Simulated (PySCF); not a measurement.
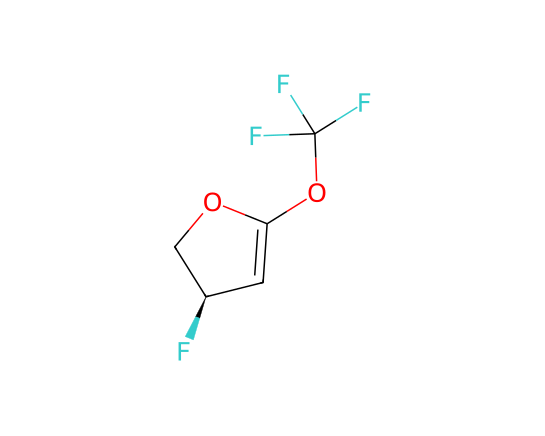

Skeletal drawing of a molecule.

> Give its SMILES.

F[C@@H]1C=C(OC(F)(F)F)OC1

> Give the formula, hydrogens included.

C5H4F4O2.

> An optimisation with GFN2-xTB gave a structure of which point group?

C1.

More results for the same structure follow; atom numbers are the same in all pictures, views and colours differ. Computed geometry: GFN2-xTB optimisation. No frequency run is at hand to confirm it as a minimum.

## Geometry

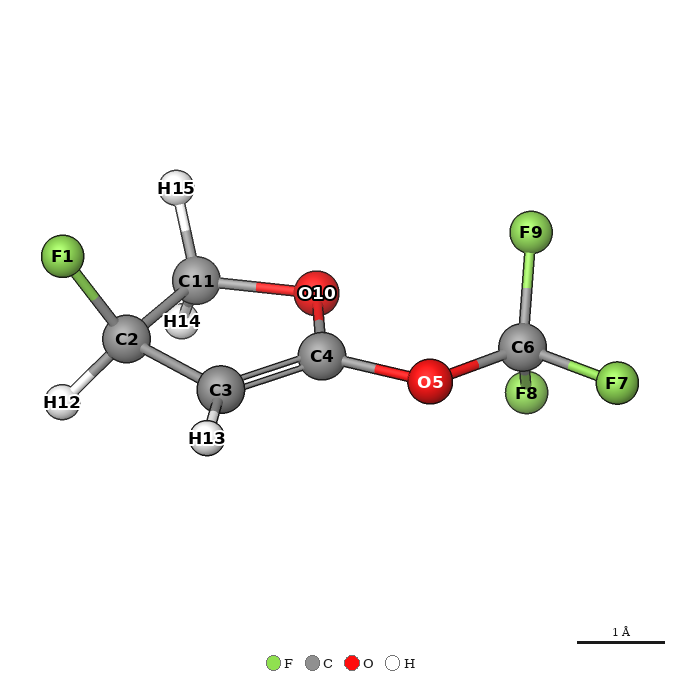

No frequency run is at hand to confirm it as a minimum.

Give the bond lengths.

```csv
bond,length (Å),order
F1–C2,1.386,single
C2–C3,1.497,single
C2–C11,1.541,single
C2–H12,1.095,single
C3–C4,1.330,double
C3–H13,1.068,single
C4–O5,1.369,single
C4–O10,1.348,single
O5–C6,1.336,single
C6–F7,1.327,single
C6–F8,1.336,single
C6–F9,1.333,single
O10–C11,1.427,single
C11–H14,1.092,single
C11–H15,1.092,single
```

## Ring current

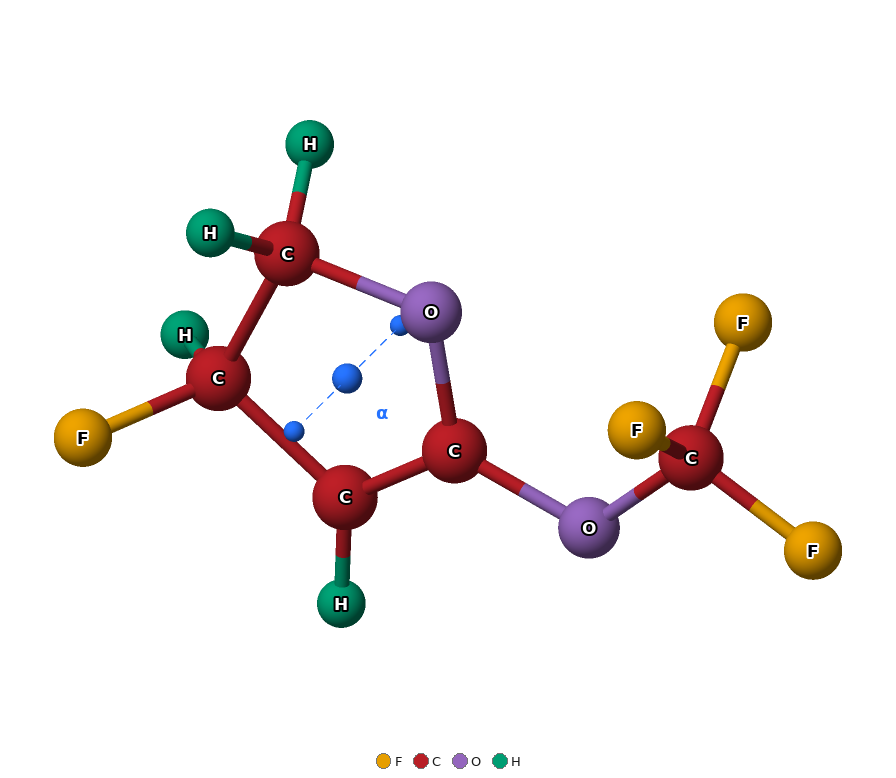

The small points mark where nucleus-independent chemical shifts (NICS) were computed: at the centre of each lettered ring and 1 Å above and below it. No frequency run is at hand to confirm it as a minimum. Method: GIAO PBE0/pcSseg-1 NMR shielding, non-relativistic, gas phase (PySCF 2.14.0).

Give NICS(0), NICS(1) and the out-of-plane component NICS(1)zz for each ring (means of the two sides).

```tsv
ring	members	NICS(0)	NICS(1)	NICS(1)zz
α	C4O	−5.9	−3.0	−3.4
```

Values in ppm.

> What do the values say about the ring currents?

Ring α: weak, as in a non-aromatic ring. NICS is one index among several.

## Quadrupole coupling

No frequency run is at hand to confirm it as a minimum. Electric field gradients from the ground-state density, PBE0/pcSseg-1 (PySCF 2.14.0), non-relativistic apart from any core potentials.

Give the largest field-gradient component, the quadrupole coupling constant and the asymmetry for 17O at O5 (Q = −25.6 mb), 17O at O10 (Q = −25.6 mb).

```
atom  V_zz (a.u.)  e²qQ/h (MHz)     η
  O5        1.926        −11.59  0.69
 O10        1.881        −11.31  0.81
```

## Electronic properties

No frequency run is at hand to confirm it as a minimum. Properties computed with PBE0/pcSseg-1, gas phase (PySCF 2.14.0).

> What is the HOMO energy (Kohn–Sham orbital)?

−7.27 eV.

> Estimate the HOMO–LUMO gap.

7.38 eV.

> What is the dipole moment?

2.33 D.

Cost: the PBE0/pcSseg-1 NMR shielding run behind this (15 atoms in its input) took 53 s of wall time on one thread (processor not recorded).
